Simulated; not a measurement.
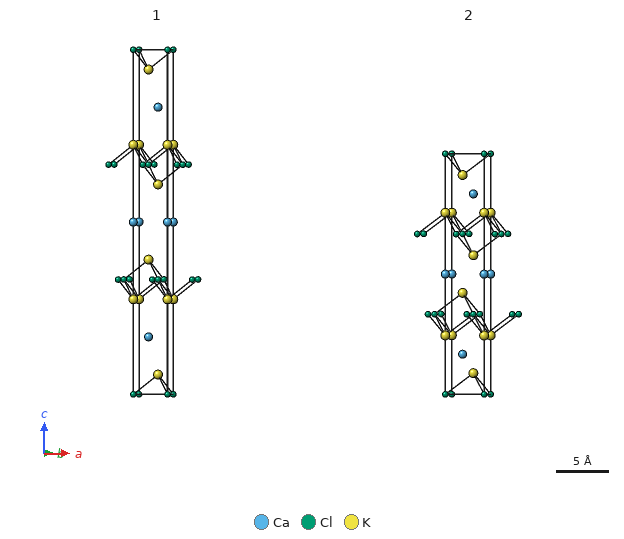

Two geometries of solid K2CaCl (a generated structure, set up in R-3m), drawn at one scale. One is the start of a relaxation, the other its converged end. The picture is a ball-and-stick view of the conventional cell (3 times the calculation's cell), seen from a free direction. Lengths and directions refer to the drawn axes.

Level of theory: DFT, PAW plane waves, r2SCAN. Settings: plane-wave cutoff 500 eV; k-point mesh 7 × 7 × 7; occupations fermi dirac; smearing width 0.1461 eV; no spin polarisation; cell and atoms relaxed; force threshold 0.03 eV/Å; at most 60 steps.

Question: Which one is relaxed?

Answer: Structure 1 is the relaxed one. The start is a swapped structure. The largest moves relative to the cell, 1.04 Å, are those of K atoms. Ca and Cl stay in place. Cell: a = b 4.805 → 4.235 Å (−11.9 %), c 23.561 → 33.756 Å (+43.3 %). Volume +11.3 %. Among the contacts that change: Ca–K 3.332 → 4.423 Å, Cl–K 3.468 → 3.122 Å. Bond angles that change, for instance: Cl–K–Cl 87.7° → 85.4°, K–Cl–K 87.7° → 85.4°, K–Cl–K 92.3° → 94.6°. The space group stays R-3m (No. 166). After 14 accepted moves (17 points after the start) the energy has fallen by 2.590 eV per cell of the calculation. The largest force component goes from 1.8 to 0.0011 eV/Å. Pressure: 2.55 GPa at the start and 0.01 GPa at the end. The line search rejected the trial step at point 12 of the run. The SCF was repeated twice at an unchanged geometry on a basis and grid sized afresh for the cell, which shifted the energy by 30.2 meV per cell of the calculation at most. Cost: 4.4 min on 2 threads of Arm Neoverse V1, with other jobs on the host, peak memory 0.92 GiB.
